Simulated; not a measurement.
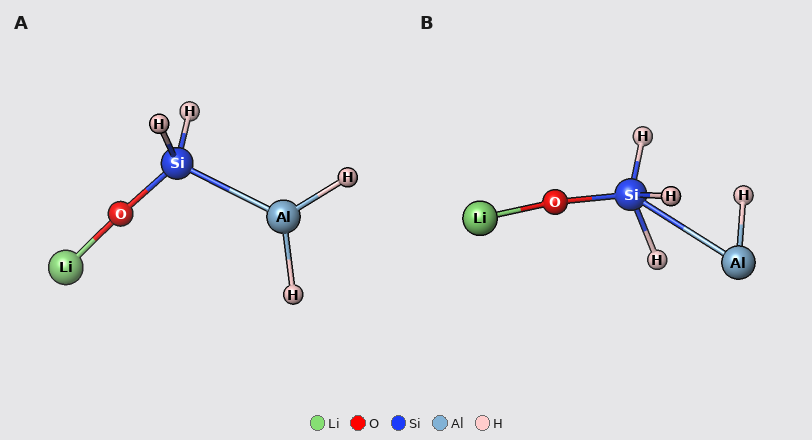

2 stationary structures of one formula. Geometries: PBE0-D4/def2-TZVP. Electronic energies: RHF-CCSD(T) (frozen core)/def2-TZVPP, without zero-point energy. No frequency run is at hand to confirm each as a minimum. Each is one conformer, not always the lowest.

> Rank them by energy, lowest first.

A is lowest (Cs); B lies 12.9 kcal/mol above it (Cs).

Give E(B) − E(A) in kcal/mol at these levels too: PBE0-D4/def2-TZVP; RHF-CCSD(T) (frozen core)/def2-TZVPP; B3LYP-D4/def2-TZVPP; PBE-D4/def2-TZVPP; ωB97M-V/def2-TZVPP; r2SCAN-D4/def2-TZVPP; PBE0-D4/def2-TZVPP.

| level | E(B) − E(A) (kcal/mol) |
| --- | --- |
| PBE0-D4/def2-TZVP | +11.9 |
| RHF-CCSD(T) (frozen core)/def2-TZVPP | +12.9 |
| B3LYP-D4/def2-TZVPP | +13.6 |
| PBE-D4/def2-TZVPP | +9.9 |
| ωB97M-V/def2-TZVPP | +10.3 |
| r2SCAN-D4/def2-TZVPP | +13.2 |
| PBE0-D4/def2-TZVPP | +11.8 |

Cost: 14 timed runs behind this (inputs of 8 atoms) took 1.8 to 53 s of wall time each (median 3.9 s), on 2 threads of Arm Neoverse V2. The hosts were shared with other jobs. The program was a development build.
